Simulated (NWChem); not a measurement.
**Energy and gradient calculation of C$_{2}$H$_{9}$BGe (part 1 of 2)**

C$_{2}$H$_{9}$BGe, SMILES C[B](C)[GeH3], computed with CAM-B3LYP/6-31G**, RKS (NWChem 7.3.0).

The geometry comes from this level: PBE0-D4/def2-TZVP.

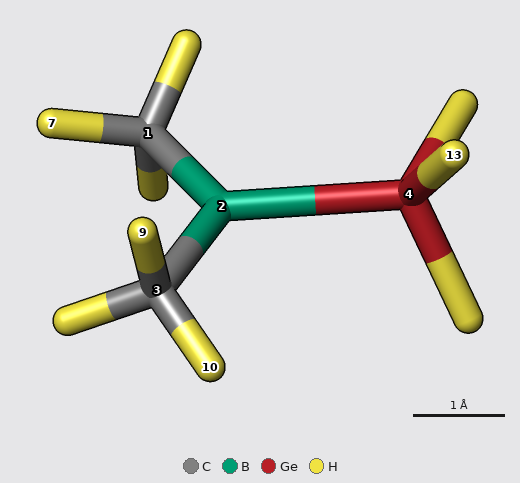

**Figure 1.** The input geometry (stick view, seen at a tilt; atoms are numbered from 1 in the order of the input). Sticks mark near contacts.

## Input file
```
start c2h9bge
memory stack 880 mb heap 220 mb global 1100 mb
charge 0

geometry noautosym nocenter noautoz
C    -0.180900    1.601600   -0.483700
B     0.114100    0.171700    0.059900
C     1.273500   -0.087300    1.069500
Ge   -1.045500   -1.439200   -0.561700
H    -0.538700    1.635100   -1.515300
H    -1.023200    1.970100    0.125200
H     0.636500    2.315700   -0.348800
H     1.561600    0.795000    1.648700
H     2.143200   -0.334300    0.438300
H     1.138900   -0.940500    1.737400
H    -1.773900   -2.093200    0.632700
H    -2.120200   -1.081800   -1.608800
H    -0.164900   -2.547800   -1.178500
end

basis "ao basis" spherical bse
* library 6-31G**
end

dft
xc xcamb88 1.00 lyp 0.81 vwn_5 0.19 hfexch 1.00
cam 0.33 cam_alpha 0.19 cam_beta 0.46
grid fine
convergence energy 1e-08
direct
maxiter 100
mulliken
noprint "final vectors analysis"
end

task dft gradient
```

Run as:
```bash
nwchem c2h9bge.nw > c2h9bge.out
```

## What the program printed
```
Northwest Computational Chemistry Package (NWChem) 7.3.0
             --------------------------------------------------------

           Job information
           ---------------

    nwchem branch   = 7.3.0
    use scalapack   = T
    input           = c2h9bge.nw
    prefix          = c2h9bge.
    data base       = ./c2h9bge.db
    status          = startup
    nproc           =        1

           Memory information
           ------------------

    heap     =     28835838 doubles =      220.0 Mbytes
    stack    =    115343355 doubles =      880.0 Mbytes
    global   =    144179200 doubles =     1100.0 Mbytes (distinct from heap & stack)
    total    =    288358393 doubles =     2200.0 Mbytes
    verify   = yes
    hardfail = no

           Directory information
           ---------------------

  0 permanent = .
  0 scratch   = .

                                NWChem Input Module
                                -------------------

 Scaling coordinates for geometry "geometry" by  1.889725989
 (inverse scale =  0.529177249)

                             Geometry "geometry" -> ""
                             -------------------------

 Output coordinates in angstroms (scale by  1.889725989 to convert to a.u.)

  No.       Tag          Charge          X              Y              Z
 ---- ---------------- ---------- -------------- -------------- --------------
    1 C                    6.0000    -0.18090000     1.60160000    -0.48370000
    2 B                    5.0000     0.11410000     0.17170000     0.05990000
    3 C                    6.0000     1.27350000    -0.08730000     1.06950000
    4 Ge                  32.0000    -1.04550000    -1.43920000    -0.56170000
    5 H                    1.0000    -0.53870000     1.63510000    -1.51530000
    6 H                    1.0000    -1.02320000     1.97010000     0.12520000
    7 H                    1.0000     0.63650000     2.31570000    -0.34880000
    8 H                    1.0000     1.56160000     0.79500000     1.64870000
    9 H                    1.0000     2.14320000    -0.33430000     0.43830000
   10 H                    1.0000     1.13890000    -0.94050000     1.73740000
   11 H                    1.0000    -1.77390000    -2.09320000     0.63270000
   12 H                    1.0000    -2.12020000    -1.08180000    -1.60880000
   13 H                    1.0000    -0.16490000    -2.54780000    -1.17850000

      Atomic Mass
      -----------

      C                 12.000000
      B                 11.009310
      Ge                73.921900
      H                  1.007825

 Effective nuclear repulsion energy (a.u.)     237.9484569904

            Nuclear Dipole moment (a.u.)
            ----------------------------
        X                 Y               Z
 ---------------- ---------------- ----------------
   -50.0221807533   -68.7705302312   -26.8892890367

            XYZ format geometry
            -------------------
    13
 geometry
 C                    -0.18090000     1.60160000    -0.48370000
 B                     0.11410000     0.17170000     0.05990000
 C                     1.27350000    -0.08730000     1.06950000
 Ge                   -1.04550000    -1.43920000    -0.56170000
 H                    -0.53870000     1.63510000    -1.51530000
 H                    -1.02320000     1.97010000     0.12520000
 H                     0.63650000     2.31570000    -0.34880000
 H                     1.56160000     0.79500000     1.64870000
 H                     2.14320000    -0.33430000     0.43830000
 H                     1.13890000    -0.94050000     1.73740000
 H                    -1.77390000    -2.09320000     0.63270000
 H                    -2.12020000    -1.08180000    -1.60880000
 H                    -0.16490000    -2.54780000    -1.17850000

 ==============================================================================
                                internuclear distances
 ------------------------------------------------------------------------------
       center one      |      center two      | atomic units |  angstroms
 ------------------------------------------------------------------------------
    2 B                |   1 C                |     2.94406  |     1.55793
    3 C                |   2 B                |     2.94614  |     1.55903
    4 Ge               |   2 B                |     3.93047  |     2.07992
    5 H                |   1 C                |     2.06434  |     1.09240
    6 H                |   1 C                |     2.08386  |     1.10273
    7 H                |   1 C                |     2.06688  |     1.09375
    8 H                |   3 C                |     2.06744  |     1.09404
    9 H                |   3 C                |     2.08368  |     1.10263
   10 H                |   3 C                |     2.06332  |     1.09186
   11 H                |   4 Ge               |     2.91831  |     1.54430
   12 H                |   4 Ge               |     2.91480  |     1.54244
   13 H                |   4 Ge               |     2.91832  |     1.54431
 ------------------------------------------------------------------------------
                         number of included internuclear distances:         12
 ==============================================================================

 ==============================================================================
                                 internuclear angles
 ------------------------------------------------------------------------------
        center 1       |       center 2       |       center 3       |  degrees
 ------------------------------------------------------------------------------
    2 B                |   1 C                |   5 H                |   114.81
    2 B                |   1 C                |   6 H                |   104.99
    2 B                |   1 C                |   7 H                |   114.50
    5 H                |   1 C                |   6 H                |   105.13
    5 H                |   1 C                |   7 H                |   109.95
    6 H                |   1 C                |   7 H                |   106.53
    1 C                |   2 B                |   3 C                |   121.28
    1 C                |   2 B                |   4 Ge               |   120.07
    3 C                |   2 B                |   4 Ge               |   118.65
    2 B                |   3 C                |   8 H                |   113.87
    2 B                |   3 C                |   9 H                |   104.66
    2 B                |   3 C                |  10 H                |   115.74
    8 H                |   3 C                |   9 H                |   106.02
    8 H                |   3 C                |  10 H                |   109.80
    9 H                |   3 C                |  10 H                |   105.80
    2 B                |   4 Ge               |  11 H                |   111.09
    2 B                |   4 Ge               |  12 H                |   114.32
    2 B                |   4 Ge               |  13 H                |   110.94
   11 H                |   4 Ge               |  12 H                |   107.13
   11 H                |   4 Ge               |  13 H                |   105.89
   12 H                |   4 Ge               |  13 H                |   107.01
 ------------------------------------------------------------------------------
                            number of included internuclear angles:         21
 ==============================================================================

 Summary of "ao basis" -> "" (spherical)
 ------------------------------------------------------------------------------
       Tag                 Description            Shells   Functions and Types
 ---------------- ------------------------------  ------  ---------------------
 *                          6-31G**                   on all atoms

                                 NWChem DFT Module
                                 -----------------

                      Basis "ao basis" -> "ao basis" (spherical)
                      -----
  [basis functions not shown]

 Summary of "ao basis" -> "ao basis" (spherical)
 ------------------------------------------------------------------------------
       Tag                 Description            Shells   Functions and Types
 ---------------- ------------------------------  ------  ---------------------
 C                          6-31G**                  6       14   3s2p1d
 B                          6-31G**                  6       14   3s2p1d
 Ge                         6-31G**                 12       32   5s4p3d
 H                          6-31G**                  3        5   2s1p

 Summary of "ao basis" -> "ao basis" (spherical)
 ------------------------------------------------------------------------------
       Tag                 Description            Shells   Functions and Types
 ---------------- ------------------------------  ------  ---------------------
 C                          6-31G**                  6       14   3s2p1d
 B                          6-31G**                  6       14   3s2p1d
 Ge                         6-31G**                 12       32   5s4p3d
 H                          6-31G**                  3        5   2s1p

  int_init: cando_txs set to always be  F
  Caching 1-el integrals
  itol2e modified to match energy
  convergence criterion.
  tol_rho modified to match energy
  convergence criterion.

            General Information
            -------------------
          SCF calculation type: DFT
          Wavefunction type:  closed shell.
          No. of atoms     :    13
          No. of electrons :    58
           Alpha electrons :    29
            Beta electrons :    29
          Charge           :     0
          Spin multiplicity:     1
          Use of symmetry is: off; symmetry adaption is: off
          Maximum number of iterations: 100
          This is a Direct SCF calculation.
          AO basis - number of functions:   119
                     number of shells:    57
          Convergence on energy requested:  1.00D-08
          Convergence on density requested:  1.00D-05
          Convergence on gradient requested:  5.00D-04

              XC Information
              --------------
                     Hartree-Fock (Exact) Exchange  1.000
                   CAM-Becke88 Exchange Functional  1.000
                      VWN V Correlation Functional  0.190 local
              Lee-Yang-Parr Correlation Functional  0.810
```

Run time: the NWChem run behind this (13 atoms in its input) needed 2.1 min of wall time on one thread of Intel Xeon Platinum 8488C (Sapphire Rapids). The host was shared with other jobs.
